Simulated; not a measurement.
System: LiSn₂, space group P6/mmm (No. 191) (cell built by us, not taken from a database).

Input of the run:
```
crystal:
  lattice:
    - [5.2400152257, 0.0, 0.0]
    - [-2.6200076129, 4.5379863017, 0.0]
    - [0.0, 0.0, 3.1426078109]
  atoms:
    - { symbol: Li, position: [0.0, 0.0, 0.5] }
    - { symbol: Sn, position: [0.3333333333, 0.6666666667, 0.0] }
    - { symbol: Sn, position: [0.6666666667, 0.3333333333, 0.0] }
basis:
  ecutwfc: 420
kpoints:
  mp_grid: { grid: [12, 12, 14] }
hamiltonian:
  xc: pbe
scf:
  occupations: { method: fermi_dirac, width: 0.15 }
output:
  forces: true
  stress: true
  eigenvalues: true
elastic:
  mode: relaxed_ion
  amplitude: 0.005
  stencil: two_point
```

Command:
```bash
dft run input.yaml --threads 1 --pin off --max-ram 2560MiB --backend cpu --events-out ev --progress --plain --runs-dir out
```

Method: elastic stress-strain coefficients at zero temperature from small strains of the given cell, Voigt order xx yy zz yz xz xy, Cartesian axes of the cell vectors; plane waves with PAW datasets, Γ-centred k mesh. Level: PBE, no spin polarisation.

wave cutoff 420 eV; k mesh 12×12×14; occupations Fermi–Dirac; smearing width 0.15 eV; ions relaxed; strain amplitude 0.005.

Predict the stiffness matrix in Voigt order.

Its least eigenvalue is negative (−8.7 GPa), so the crystal is mechanically unstable.

Stiffness matrix C (GPa), Voigt order:
```json
{"": "xx", "xx": "54.1", "yy": "62.8", "zz": "3.4", "yz": "0.0", "xz": "0.0", "xy": "0.0"}
{"": "yy", "xx": "62.8", "yy": "54.1", "zz": "3.4", "yz": "0.0", "xz": "0.0", "xy": "0.0"}
{"": "zz", "xx": "3.4", "yy": "3.4", "zz": "93.7", "yz": "0.0", "xz": "0.0", "xy": "0.0"}
{"": "yz", "xx": "0.0", "yy": "0.0", "zz": "0.0", "yz": "8.7", "xz": "0.0", "xy": "0.0"}
{"": "xz", "xx": "0.0", "yy": "0.0", "zz": "0.0", "yz": "0.0", "xz": "8.7", "xy": "0.0"}
{"": "xy", "xx": "0.0", "yy": "0.0", "zz": "0.0", "yz": "0.0", "xz": "0.0", "xy": "-4.3"}
```

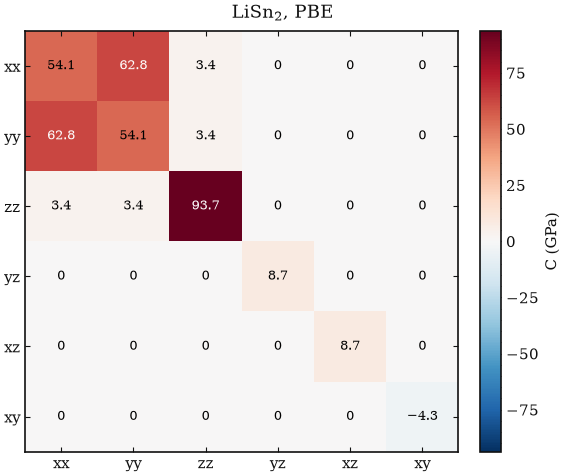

Keep in mind: metal sensitive to the k mesh.

Time and hardware: the PBE elastic-constant run behind this (3 atoms in its input) took 2.8 min (wall time) on one thread of AMD EPYC 9R45 (Zen 5), with a peak memory of 0.99 GiB. The host was shared with other jobs. The program was a development build.
